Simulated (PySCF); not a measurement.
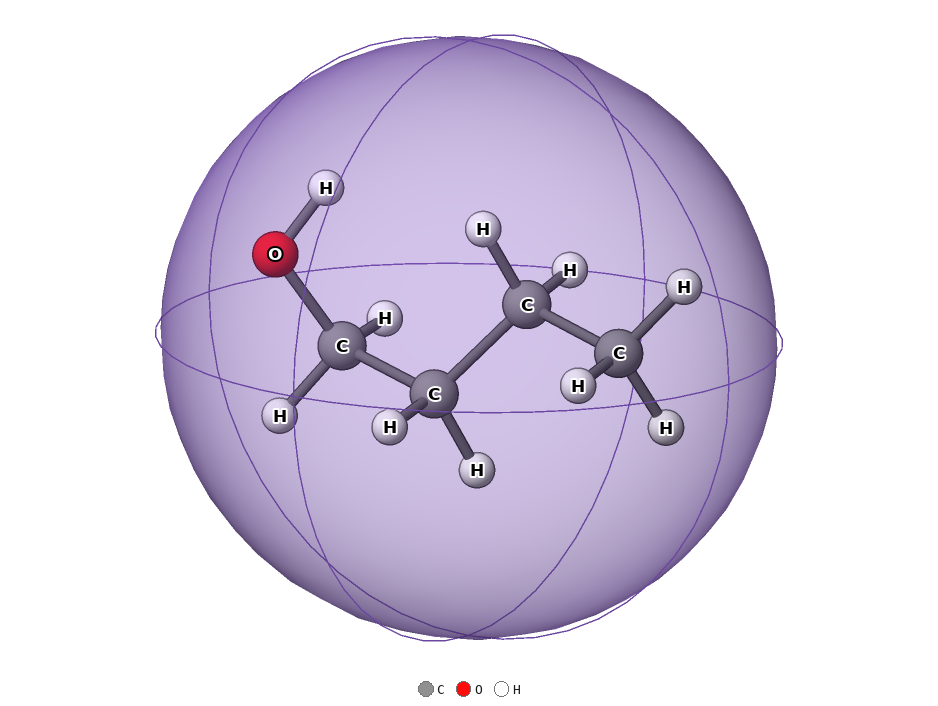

The ellipsoid shows the static dipole polarisability: its half-axes are proportional to the principal values. The computed structure is the end point of a PBE0-D3(BJ)/def2-SVP optimisation. No frequency run is at hand to confirm it as a minimum. Computed with ωB97X-D/def2-SVPD in dimethylsulfoxide (IEF-PCM) (PySCF 2.14.0).

Give the principal values, the mean and the anisotropy.

Principal values 72.2, 74.1, 77.6 bohr³; mean 74.6 bohr³ (11.06 Å³); anisotropy 4.7 bohr³, so the longest axis is 1.07 times the shortest.

Time and hardware: the TDDFT wB97X-D/def2-SVPD run behind this (15 atoms in its input) took 16 s of wall time on one thread of Arm Neoverse V2, with a peak memory of 0.9 GiB. The host was shared with other jobs, which can slow a run.
